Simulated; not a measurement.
ScAs₃: geometry relaxation (part 1 of 2)

ScAs₃ (P6₃/mmc, 8 atoms in the cell), computed with DFT PBE, scalar-relativistic, plane waves, PAW, no spin polarisation.

The structure was made by swapping elements on the sites of another compound; it need not be a known phase. It belongs to a series of runs on one base structure; here: Na3As type (P6_3/mmc, No. 194). Figures and captions count atoms from 1; the log counts them from 0 in places.

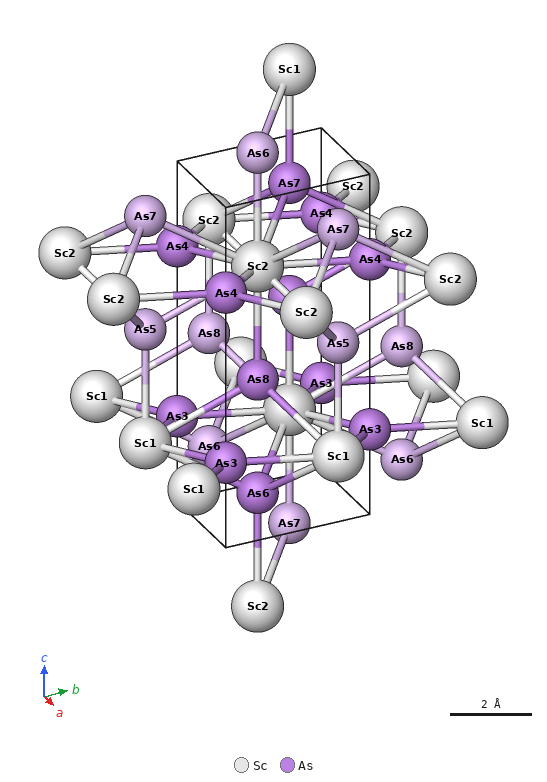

*The structure as given in the input (ball-and-stick view of the cell of the calculation, seen slightly off an axis; neighbours outside the cell are drawn fainter; atoms are numbered from 1 in the order of the input).*

### Results in brief

```tsv
quantity	value
outcome	converged
space group (tolerance 0.01 Å)	P6₃/mmc (194)
electrons treated	112
free energy	−33410.9783 eV
Fermi energy	10.557 eV
gap on the k-point mesh	none (metallic)
pressure	0.03 GPa
final volume	169.44 Å³
largest force (length of the vector) at the end	0.011 eV/Å
final cell	a = 4.563 Å, b = 4.563 Å, c = 9.395 Å, α = 90.00°, β = 90.00°, γ = 120.00°
hardware	1 thread of Arm Neoverse V1, 24 GiB of memory available, shared host
wall time	89 s
peak memory	0.51 GiB
```

### Input file
```yaml
crystal:
  lattice:
    - [4.999770497, 0.0, 0.0]
    - [-2.4998852485, 4.3299282635, 0.0]
    - [0.0, 0.0, 8.7347225132]
  atoms:
    - { symbol: Sc, position: [0.3333333333, 0.6666666667, 0.25] }
    - { symbol: Sc, position: [0.6666666667, 0.3333333333, 0.75] }
    - { symbol: As, position: [0.0, 0.0, 0.25] }
    - { symbol: As, position: [0.0, 0.0, 0.75] }
    - { symbol: As, position: [0.3333333333, 0.6666666667, 0.5833] }
    - { symbol: As, position: [0.6666666667, 0.3333333333, 0.0833] }
    - { symbol: As, position: [0.3333333333, 0.6666666667, 0.9167] }
    - { symbol: As, position: [0.6666666667, 0.3333333333, 0.4167] }
basis:
  ecutwfc: 420
kpoints:
  mp_grid: { grid: [6, 6, 2] }
hamiltonian:
  xc: pbe
scf:
  occupations: { method: gaussian, width: 0.1 }
  lower_state_search: "off"
output:
  forces: true
  stress: true
  eigenvalues: true
relax:
  adjacent_minimum: "off"
  f_tol: 0.04
  max_steps: 70
  cell: { stress_tol: 0.4 }
```

Run as:
```bash
dft run input.yaml --threads 1 --pin off --max-ram 2560MiB --backend cpu --events-out ev --progress --plain --runs-dir out
```

### Output
```
Engine: dft, aarch64-unknown-linux-gnu
Pseudopotentials: kind: paw
Pseudopotential: Sc, paw, valence charge 11, recommended cutoff 420 eV (normal), Sc.paw
Pseudopotential: As, paw, valence charge 15, recommended cutoff 420 eV (normal), As.paw
Functional definition: PBE
  parameter kappa = 0.804
  parameter beta = 0.06672455060314922
  exchange = pbe_x(kappa = kappa, mu = beta*pi^2/3)
  correlation = pbe_c(beta = beta)
Crystal: 8 atoms, lattice volume = 189.095 Å³
Basis set: ecut = 420 eV, 3731 PW (Γ), exchange–correlation on 72×72×120 points (8 copies of the dense FFT grid, shifted against one another)
Bands: 68, of which v1, the nominal top of the filled ones, is band 56 counted from 1 (55 counted from 0)
Symmetry: 24 space group operations
Space group: P63/mmc (ITA 194), of the structure as read, at distance tolerance 5.7e-5 Å
k-points: 14 of 72
Non-local potential: Sc, projectors of the file, l = 0: 3, l = 1: 2, l = 2: 3, l = 3: 1
Non-local potential: As, projectors of the file, l = 0: 2, l = 1: 2, l = 2: 3, l = 3: 1
PAW form: soft (Blöchl's): semilocal exchange-correlation on the pseudo side does not see the compensation charge
PAW one-centre angular grid: Sc, 590 points (default); XC on 64 Gauss nodes
PAW one-centre angular grid: As, 590 points (default); XC on 64 Gauss nodes
Initial density: superposition of atomic densities (neutral atoms: chi_scale 0, normalization atom), corrected by the library's trained network
Initial wavefunctions: pseudopotential atomic-orbital guess
Functional: x = pbe(κ = 0.804, μ = 0.2195149727645171), c = pbe(β = 0.06672455060314922)
SCF iter   1: F=—  HF=-33409.407142 eV  |F-HF|=—  |Δ(HF+E_count)|=         —  Δρ=4.35e-3  dr2=8.79e-2  ethr=1.77e-3  ⟨swp⟩=5.4  Hψ=3207  notcnv=0
preconditioner: auto → Kerker (q_TF=auto, 2.500 Å⁻¹)  [metal: Δε(μ)=0.075 eV  Ē_g=6.760 eV  σ=0.100 eV  W_gap=0.36  n_scr=36 (ndim 8)  ℏωp=16.2 eV  f_vac=0.009  D(μ)=6.79/eV (n_scr^D=42)]
SCF iter   2: F=—  HF=-33409.396564 eV  |F-HF|=—  |Δ(HF+E_count)|=   1.06e-2  Δρ=2.64e-3  dr2=3.34e-2  ethr=7.85e-5  ⟨swp⟩=1.0  Hψ=1106  notcnv=0
SCF iter   3: F=—  HF=-33409.391237 eV  |F-HF|=—  |Δ(HF+E_count)|=   5.33e-3  Δρ=5.09e-4  dr2=8.72e-4  ethr=2.98e-5  ⟨swp⟩=2.0  Hψ=1058  notcnv=0
SCF iter   4: F=—  HF=-33409.390824 eV  |F-HF|=—  |Δ(HF+E_count)|=   4.13e-4  Δρ=3.06e-4  dr2=2.49e-4  ethr=7.79e-7  ⟨swp⟩=2.0  Hψ=1639  notcnv=0
SCF iter   5: F=—  HF=-33409.390848 eV  |F-HF|=—  |Δ(HF+E_count)|=   2.48e-5  Δρ=9.75e-5  dr2=4.58e-5  ethr=2.23e-7  ⟨swp⟩=2.0  Hψ=1037  notcnv=0
SCF iter   6: F=—  HF=-33409.390804 eV  |F-HF|=—  |Δ(HF+E_count)|=   4.45e-5  Δρ=3.73e-5  dr2=6.87e-6  ethr=4.09e-8  ⟨swp⟩=2.0  Hψ=1374  notcnv=0
SCF iter   7: F=—  HF=-33409.390806 eV  |F-HF|=—  |Δ(HF+E_count)|=   2.35e-6  Δρ=1.29e-5  dr2=4.48e-7  ethr=6.13e-9  ⟨swp⟩=2.0  Hψ=1357  notcnv=0
SCF iter   8: F=—  HF=-33409.390806 eV  |F-HF|=—  |Δ(HF+E_count)|=   2.58e-8  Δρ=6.06e-6  dr2=1.12e-7  ethr=8.93e-11  ⟨swp⟩=8.1  Hψ=4093  notcnv=0
SCF iter   9: F=-33409.390806 eV  HF=-33409.390806 eV  |F-HF|=1.83e-9  |Δ(HF+E_count)|=   3.66e-8  Δρ=2.00e-6  dr2=1.18e-8  ethr=8.93e-11  ⟨swp⟩=4.0  Hψ=3168  notcnv=0
SCF 1 converged in 9 iterations: F = -33409.390806 eV  dr2 = 1.18e-8
  greatest PAW one-centre occupation: 0.999 electrons in one spin orbital (limit 2), on the As atom at site 6 (counted from 0), in its partial waves of l = 2
relax step   1: F+E_penalty+E_count = -33409.39080617 eV  Δ(F+E_penalty+E_count) = +0.000e0 eV  max|allowed force component| = 5.751e-1 eV/Å  Δτ_max = 0.0000 Å  P = -7.728 GPa  Ω = 189.095 Å³  (9 SCF iters, dr2 threshold 1.00e-7 eV, accepted)
Crystal: 8 atoms, lattice volume = 168.455 Å³
Basis set: ecut = 420 eV, 3287 PW (Γ), exchange–correlation on 72×72×120 points (8 copies of the dense FFT grid, shifted against one another)
Initial density: handed on by an earlier stage of this run
Initial wavefunctions: those handed on with the density
iter 1 solved again at ethr=8.04e-4 eV; its pass at ethr=3.10e-3 eV (dr2=9.01e-1 eV) is discarded
SCF iter   1: F=—  HF=-33410.573824 eV  |F-HF|=—  |Δ(HF+E_count)|=         —  Δρ=1.45e-2  dr2=9.03e-1  ethr=8.04e-4  ⟨swp⟩=1.0  Hψ=4298  notcnv=0
preconditioner: auto → Resta (q_TF=auto, 2.549 Å⁻¹)  ε∞=6.8  [insulator: Δε(μ)=0.124 eV  Ē_g=7.100 eV  σ=0.100 eV  W_gap=0.53  n_scr=36 (ndim 8)  ℏωp=17.2 eV  f_vac=0.001  D(μ)=4.32/eV (n_scr^D=34)  ε∞_Penn≈6.8]
SCF iter   2: F=—  HF=-33410.454053 eV  |F-HF|=—  |Δ(HF+E_count)|=   1.20e-1  Δρ=6.91e-3  dr2=2.24e-1  ethr=8.04e-4  ⟨swp⟩=2.1  Hψ=1244  notcnv=0  defer=1
preconditioner: auto → Kerker (q_TF=auto, 2.549 Å⁻¹)  [metal: Δε(μ)=0.053 eV  Ē_g=7.168 eV  σ=0.100 eV  W_gap=0.29  n_scr=36 (ndim 8)  ℏωp=17.2 eV  f_vac=0.001  D(μ)=5.82/eV (n_scr^D=36)]
SCF iter   3: F=—  HF=-33410.412552 eV  |F-HF|=—  |Δ(HF+E_count)|=   4.15e-2  Δρ=1.10e-3  dr2=4.42e-3  ethr=2.00e-4  ⟨swp⟩=2.1  Hψ=1237  notcnv=0  defer=1
SCF iter   4: F=—  HF=-33410.412173 eV  |F-HF|=—  |Δ(HF+E_count)|=   3.79e-4  Δρ=5.21e-4  dr2=7.21e-4  ethr=3.95e-6  ⟨swp⟩=2.0  Hψ=1703  notcnv=0  defer=1
SCF iter   5: F=—  HF=-33410.411972 eV  |F-HF|=—  |Δ(HF+E_count)|=   2.01e-4  Δρ=2.52e-4  dr2=1.83e-4  ethr=6.44e-7  ⟨swp⟩=2.0  Hψ=1685  notcnv=0  defer=5
SCF iter   6: F=—  HF=-33410.412028 eV  |F-HF|=—  |Δ(HF+E_count)|=   5.68e-5  Δρ=8.23e-5  dr2=1.90e-5  ethr=1.63e-7  ⟨swp⟩=2.0  Hψ=1181  notcnv=0  defer=5
SCF iter   7: F=—  HF=-33410.412036 eV  |F-HF|=—  |Δ(HF+E_count)|=   7.85e-6  Δρ=2.01e-5  dr2=1.22e-6  ethr=1.70e-8  ⟨swp⟩=2.0  Hψ=1425  notcnv=0  defer=5
SCF iter   8: F=-33410.412036 eV  HF=-33410.412037 eV  |F-HF|=4.57e-7  |Δ(HF+E_count)|=   3.86e-7  Δρ=8.32e-6  dr2=1.53e-7  ethr=7.14e-10  ⟨swp⟩=5.8  Hψ=3663  notcnv=0
SCF 2 converged in 8 iterations: F = -33410.412036 eV  dr2 = 1.53e-7
  greatest PAW one-centre occupation: 0.999 electrons in one spin orbital (limit 2), on the As atom at site 7 (counted from 0), in its partial waves of l = 2
relax step   2: F+E_penalty+E_count = -33410.41203610 eV  Δ(F+E_penalty+E_count) = -1.021e0 eV  max|allowed force component| = 6.204e-1 eV/Å  Δτ_max = 0.0708 Å  P = -1.657 GPa  Ω = 168.455 Å³  energy of the carried Pulay correction = +2.861e-3 eV  (8 SCF iters, dr2 threshold 8.00e-7 eV, accepted)
Crystal: 8 atoms, lattice volume = 160.576 Å³
Basis set: ecut = 420 eV, 3119 PW (Γ), exchange–correlation on 72×72×120 points (8 copies of the dense FFT grid, shifted against one another)
iter 1 solved again at ethr=5.91e-4 eV; its pass at ethr=3.10e-3 eV (dr2=6.62e-1 eV) is discarded
SCF iter   1: F=—  HF=-33410.932423 eV  |F-HF|=—  |Δ(HF+E_count)|=         —  Δρ=1.45e-2  dr2=6.61e-1  ethr=5.91e-4  ⟨swp⟩=1.0  Hψ=4688  notcnv=0
preconditioner: auto → Kerker (q_TF=auto, 2.569 Å⁻¹)  [metal: Δε(μ)=0.040 eV  Ē_g=7.469 eV  σ=0.100 eV  W_gap=0.22  n_scr=36 (ndim 8)  ℏωp=17.6 eV  f_vac=0.003  D(μ)=5.40/eV (n_scr^D=36)]
SCF iter   2: F=—  HF=-33410.840533 eV  |F-HF|=—  |Δ(HF+E_count)|=   9.19e-2  Δρ=8.44e-3  dr2=2.51e-1  ethr=5.90e-4  ⟨swp⟩=2.0  Hψ=1116  notcnv=0
SCF iter   3: F=—  HF=-33410.787809 eV  |F-HF|=—  |Δ(HF+E_count)|=   5.27e-2  Δρ=1.41e-3  dr2=6.79e-3  ethr=2.24e-4  ⟨swp⟩=2.3  Hψ=1367  notcnv=0
SCF iter   4: F=—  HF=-33410.785430 eV  |F-HF|=—  |Δ(HF+E_count)|=   2.38e-3  Δρ=8.93e-4  dr2=2.03e-3  ethr=6.06e-6  ⟨swp⟩=2.0  Hψ=1743  notcnv=0
SCF iter   5: F=—  HF=-33410.785039 eV  |F-HF|=—  |Δ(HF+E_count)|=   3.90e-4  Δρ=3.41e-4  dr2=4.25e-4  ethr=1.81e-6  ⟨swp⟩=2.1  Hψ=1708  notcnv=0
SCF iter   6: F=—  HF=-33410.785034 eV  |F-HF|=—  |Δ(HF+E_count)|=   5.53e-6  Δρ=1.14e-4  dr2=4.09e-5  ethr=3.79e-7  ⟨swp⟩=2.0  Hψ=1164  notcnv=0
SCF iter   7: F=—  HF=-33410.785047 eV  |F-HF|=—  |Δ(HF+E_count)|=   1.28e-5  Δρ=3.14e-5  dr2=2.86e-6  ethr=3.66e-8  ⟨swp⟩=2.0  Hψ=1185  notcnv=0
SCF iter   8: F=—  HF=-33410.785049 eV  |F-HF|=—  |Δ(HF+E_count)|=   2.00e-6  Δρ=1.21e-5  dr2=2.58e-7  ethr=7.14e-10  ⟨swp⟩=6.9  Hψ=4136  notcnv=0
SCF iter   9: F=-33410.785048 eV  HF=-33410.785048 eV  |F-HF|=2.60e-8  |Δ(HF+E_count)|=   6.38e-7  Δρ=7.11e-6  dr2=5.82e-8  ethr=2.31e-10  ⟨swp⟩=4.4  Hψ=3421  notcnv=0
SCF 3 converged in 9 iterations: F = -33410.785048 eV  dr2 = 5.82e-8
relax step   3: F+E_penalty+E_count = -33410.78504807 eV  Δ(F+E_penalty+E_count) = -3.730e-1 eV  max|allowed force component| = 5.526e-1 eV/Å  Δτ_max = 0.1906 Å  P = +4.224 GPa  Ω = 160.576 Å³  energy of the carried Pulay correction = +4.043e-3 eV  (9 SCF iters, dr2 threshold 8.00e-7 eV, accepted)
Crystal: 8 atoms, lattice volume = 167.090 Å³
Basis set: ecut = 420 eV, 3289 PW (Γ), exchange–correlation on 72×72×120 points (8 copies of the dense FFT grid, shifted against one another)
iter 1 solved again at ethr=1.29e-4 eV; its pass at ethr=3.10e-3 eV (dr2=1.44e-1 eV) is discarded
SCF iter   1: F=—  HF=-33410.954128 eV  |F-HF|=—  |Δ(HF+E_count)|=         —  Δρ=5.85e-3  dr2=1.45e-1  ethr=1.29e-4  ⟨swp⟩=1.1  Hψ=4596  notcnv=0
preconditioner: auto → Kerker (q_TF=auto, 2.552 Å⁻¹)  [metal: Δε(μ)=0.097 eV  Ē_g=7.404 eV  σ=0.100 eV  W_gap=0.42  n_scr=36 (ndim 8)  ℏωp=17.2 eV  f_vac=0.008  D(μ)=6.36/eV (n_scr^D=48)]
SCF iter   2: F=—  HF=-33410.936110 eV  |F-HF|=—  |Δ(HF+E_count)|=   1.80e-2  Δρ=3.30e-3  dr2=5.26e-2  ethr=1.29e-4  ⟨swp⟩=2.0  Hψ=1091  notcnv=0
SCF iter   3: F=—  HF=-33410.926217 eV  |F-HF|=—  |Δ(HF+E_count)|=   9.89e-3  Δρ=6.83e-4  dr2=1.43e-3  ethr=4.70e-5  ⟨swp⟩=2.0  Hψ=1131  notcnv=0
SCF iter   4: F=—  HF=-33410.925921 eV  |F-HF|=—  |Δ(HF+E_count)|=   2.96e-4  Δρ=3.72e-4  dr2=4.63e-4  ethr=1.27e-6  ⟨swp⟩=2.0  Hψ=1707  notcnv=0
SCF iter   5: F=—  HF=-33410.925787 eV  |F-HF|=—  |Δ(HF+E_count)|=   1.34e-4  Δρ=1.79e-4  dr2=1.19e-4  ethr=4.13e-7  ⟨swp⟩=2.0  Hψ=1707  notcnv=0
SCF iter   6: F=—  HF=-33410.925801 eV  |F-HF|=—  |Δ(HF+E_count)|=   1.36e-5  Δρ=7.14e-5  dr2=1.59e-5  ethr=1.06e-7  ⟨swp⟩=3.0  Hψ=1746  notcnv=0
SCF iter   7: F=—  HF=-33410.925805 eV  |F-HF|=—  |Δ(HF+E_count)|=   4.06e-6  Δρ=2.30e-5  dr2=1.49e-6  ethr=1.42e-8  ⟨swp⟩=2.0  Hψ=1711  notcnv=0
SCF iter   8: F=-33410.925805 eV  HF=-33410.925805 eV  |F-HF|=2.53e-7  |Δ(HF+E_count)|=   2.89e-7  Δρ=8.06e-6  dr2=1.37e-7  ethr=7.14e-10  ⟨swp⟩=5.4  Hψ=3961  notcnv=0
SCF 4 converged in 8 iterations: F = -33410.925805 eV  dr2 = 1.37e-7
relax step   4: F+E_penalty+E_count = -33410.92580486 eV  Δ(F+E_penalty+E_count) = -1.408e-1 eV  max|allowed force component| = 5.557e-2 eV/Å  Δτ_max = 0.0436 Å  P = +0.324 GPa  Ω = 167.090 Å³  energy of the carried Pulay correction = +3.062e-3 eV  (8 SCF iters, dr2 threshold 8.00e-7 eV, accepted)
Crystal: 8 atoms, lattice volume = 168.320 Å³
Basis set: ecut = 420 eV, 3373 PW (Γ), exchange–correlation on 72×72×120 points (8 copies of the dense FFT grid, shifted against one another)
iter 1 solved again at ethr=2.68e-5 eV; its pass at ethr=3.10e-3 eV (dr2=3.01e-2 eV) is discarded
SCF iter   1: F=—  HF=-33410.984906 eV  |F-HF|=—  |Δ(HF+E_count)|=         —  Δρ=3.22e-3  dr2=3.05e-2  ethr=2.68e-5  ⟨swp⟩=2.0  Hψ=5031  notcnv=0
preconditioner: auto → Kerker (q_TF=auto, 2.549 Å⁻¹)  [metal: Δε(μ)=0.050 eV  Ē_g=7.365 eV  σ=0.100 eV  W_gap=0.28  n_scr=36 (ndim 8)  ℏωp=17.2 eV  f_vac=0.008  D(μ)=5.66/eV (n_scr^D=36)]
SCF iter   2: F=—  HF=-33410.979652 eV  |F-HF|=—  |Δ(HF+E_count)|=   5.25e-3  Δρ=1.98e-3  dr2=1.23e-2  ethr=2.68e-5  ⟨swp⟩=1.2  Hψ=956  notcnv=0
SCF iter   3: F=—  HF=-33410.976567 eV  |F-HF|=—  |Δ(HF+E_count)|=   3.08e-3  Δρ=3.25e-4  dr2=1.41e-4  ethr=1.10e-5  ⟨swp⟩=2.1  Hψ=1229  notcnv=0
SCF iter   4: F=—  HF=-33410.976678 eV  |F-HF|=—  |Δ(HF+E_count)|=   1.11e-4  Δρ=1.83e-4  dr2=4.20e-5  ethr=1.26e-7  ⟨swp⟩=2.0  Hψ=1728  notcnv=0
SCF iter   5: F=—  HF=-33410.976672 eV  |F-HF|=—  |Δ(HF+E_count)|=   6.92e-6  Δρ=6.49e-5  dr2=8.75e-6  ethr=3.75e-8  ⟨swp⟩=2.0  Hψ=1419  notcnv=0
SCF iter   6: F=—  HF=-33410.976670 eV  |F-HF|=—  |Δ(HF+E_count)|=   1.03e-6  Δρ=1.76e-5  dr2=1.08e-6  ethr=7.81e-9  ⟨swp⟩=2.2  Hψ=1631  notcnv=0
SCF iter   7: F=-33410.976670 eV  HF=-33410.976670 eV  |F-HF|=1.38e-7  |Δ(HF+E_count)|=   3.33e-7  Δρ=7.66e-6  dr2=1.79e-7  ethr=7.14e-10  ⟨swp⟩=5.4  Hψ=3864  notcnv=0
SCF 5 converged in 7 iterations: F = -33410.976670 eV  dr2 = 1.79e-7
relax step   5: F+E_penalty+E_count = -33410.97667001 eV  Δ(F+E_penalty+E_count) = -5.087e-2 eV  max|allowed force component| = 2.726e-2 eV/Å  Δτ_max = 0.0118 Å  P = +0.335 GPa  Ω = 168.320 Å³  energy of the carried Pulay correction = +2.881e-3 eV  (7 SCF iters, dr2 threshold 8.00e-7 eV, accepted)
Crystal: 8 atoms, lattice volume = 169.436 Å³
Basis set: ecut = 420 eV, 3349 PW (Γ), exchange–correlation on 72×72×120 points (8 copies of the dense FFT grid, shifted against one another)
iter 1 solved again at ethr=4.19e-6 eV; its pass at ethr=3.10e-3 eV (dr2=4.69e-3 eV) is discarded
SCF iter   1: F=—  HF=-33410.980500 eV  |F-HF|=—  |Δ(HF+E_count)|=         —  Δρ=1.16e-3  dr2=4.65e-3  ethr=4.19e-6  ⟨swp⟩=2.0  Hψ=4308  notcnv=0
preconditioner: auto → Kerker (q_TF=auto, 2.546 Å⁻¹)  [metal: Δε(μ)=0.054 eV  Ē_g=7.335 eV  σ=0.100 eV  W_gap=0.30  n_scr=36 (ndim 8)  ℏωp=17.1 eV  f_vac=0.009  D(μ)=5.59/eV (n_scr^D=36)]
SCF iter   2: F=—  HF=-33410.979776 eV  |F-HF|=—  |Δ(HF+E_count)|=   7.24e-4  Δρ=6.97e-4  dr2=1.77e-3  ethr=4.15e-6  ⟨swp⟩=1.6  Hψ=968  notcnv=0
SCF iter   3: F=—  HF=-33410.979359 eV  |F-HF|=—  |Δ(HF+E_count)|=   4.17e-4  Δρ=1.26e-4  dr2=2.49e-5  ethr=1.58e-6  ⟨swp⟩=2.0  Hψ=1154  notcnv=0
SCF iter   4: F=—  HF=-33410.979512 eV  |F-HF|=—  |Δ(HF+E_count)|=   1.53e-4  Δρ=5.77e-5  dr2=6.87e-6  ethr=2.22e-8  ⟨swp⟩=2.0  Hψ=1738  notcnv=0
SCF iter   5: F=—  HF=-33410.979511 eV  |F-HF|=—  |Δ(HF+E_count)|=   1.55e-6  Δρ=2.31e-5  dr2=2.06e-6  ethr=6.13e-9  ⟨swp⟩=2.0  Hψ=1427  notcnv=0
SCF iter   6: F=-33410.979511 eV  HF=-33410.979511 eV  |F-HF|=9.89e-8  |Δ(HF+E_count)|=   1.97e-7  Δρ=1.11e-5  dr2=3.99e-7  ethr=7.14e-10  ⟨swp⟩=6.2  Hψ=4044  notcnv=0
SCF 6 converged in 6 iterations: F = -33410.979511 eV  dr2 = 3.99e-7
relax step   6: F+E_penalty+E_count = -33410.97951094 eV  Δ(F+E_penalty+E_count) = -2.841e-3 eV  max|allowed force component| = 1.083e-2 eV/Å  Δτ_max = 0.0018 Å  P = +0.025 GPa  Ω = 169.436 Å³  energy of the carried Pulay correction = +2.718e-3 eV  (6 SCF iters, dr2 threshold 8.00e-7 eV, accepted)
Basis set: ecut = 420 eV, 3349 PW (Γ), exchange–correlation on 64×64×128 points (8 copies of the dense FFT grid, shifted against one another)
Initial wavefunctions: pseudopotential atomic-orbital guess (no wavefunctions were taken with the density)
iter 1 solved again at ethr=7.81e-9 eV; its pass at ethr=3.10e-3 eV (dr2=8.75e-6 eV) is discarded
SCF iter   1: F=—  HF=-33410.978329 eV  |F-HF|=—  |Δ(HF+E_count)|=         —  Δρ=1.25e-4  dr2=3.55e-6  ethr=7.81e-9  ⟨swp⟩=3.4  Hψ=5491  notcnv=0
preconditioner: auto → Kerker (q_TF=auto, 2.546 Å⁻¹)  [metal: Δε(μ)=0.054 eV  Ē_g=7.323 eV  σ=0.100 eV  W_gap=0.30  n_scr=36 (ndim 8)  ℏωp=17.1 eV  f_vac=0.009  D(μ)=5.64/eV (n_scr^D=36)]
SCF iter   2: F=—  HF=-33410.978317 eV  |F-HF|=—  |Δ(HF+E_count)|=   1.28e-5  Δρ=6.91e-5  dr2=1.55e-6  ethr=3.17e-9  ⟨swp⟩=2.0  Hψ=1736  notcnv=0
SCF iter   3: F=—  HF=-33410.978324 eV  |F-HF|=—  |Δ(HF+E_count)|=   7.81e-6  Δρ=2.27e-5  dr2=2.90e-7  ethr=1.38e-9  ⟨swp⟩=2.0  Hψ=1282  notcnv=0
SCF iter   4: F=—  HF=-33410.978325 eV  |F-HF|=—  |Δ(HF+E_count)|=   6.54e-7  Δρ=3.75e-6  dr2=4.30e-8  ethr=2.59e-10  ⟨swp⟩=3.0  Hψ=1738  notcnv=0
SCF iter   5: F=—  HF=-33410.978325 eV  |F-HF|=—  |Δ(HF+E_count)|=   8.48e-9  Δρ=1.35e-6  dr2=7.75e-9  ethr=3.84e-11  ⟨swp⟩=2.0  Hψ=1123  notcnv=0
SCF iter   6: F=-33410.978325 eV  HF=-33410.978325 eV  |F-HF|=2.18e-10  |Δ(HF+E_count)|=   2.46e-9  Δρ=5.01e-7  dr2=7.61e-10  ethr=4.57e-12  ⟨swp⟩=4.0  Hψ=2688  notcnv=0
SCF 7 converged in 6 iterations: F = -33410.978325 eV  dr2 = 7.61e-10
relax step   7: F+E_penalty+E_count = -33410.97832511 eV  Δ(F+E_penalty+E_count) = +1.186e-3 eV  max|allowed force component| = 1.089e-2 eV/Å  Δτ_max = 0.0000 Å  P = +0.030 GPa  Ω = 169.436 Å³  stress off target by 6.86e-2 GPa  SCF on the basis re-selected at this cell (its energy is not comparable with the rows above)  (6 SCF iters)
```
